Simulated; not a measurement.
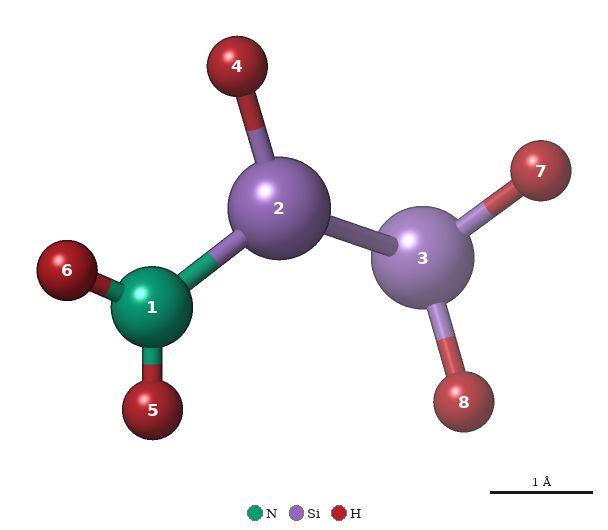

Orthographic view. Distant atoms are faded towards the background colour. Computed geometry: PBE0-D4/def2-TZVP optimisation. No frequency run is at hand to confirm it as a minimum.

List all interatomic distances (Å) as a matrix.

```
atom    N1   Si2   Si3    H4    H5    H6    H7    H8
  N1  0.00                                          
 Si2  1.69  0.00                                    
 Si3  3.52  2.22  0.00                              
  H4  2.52  1.49  3.28  0.00                        
  H5  1.01  2.39  3.74  3.47  0.00                  
  H6  1.01  2.40  4.41  2.70  1.68  0.00            
  H7  4.44  2.87  1.50  3.51  4.80  5.26  0.00      
  H8  3.75  2.95  1.50  4.31  3.59  4.74  2.39  0.00
```

Time and hardware: the PBE0-D4/def2-TZVP run behind this (8 atoms in its input) took 24 s of wall time on 2 threads of Arm Neoverse V1. The host was shared, and the program was a development build.
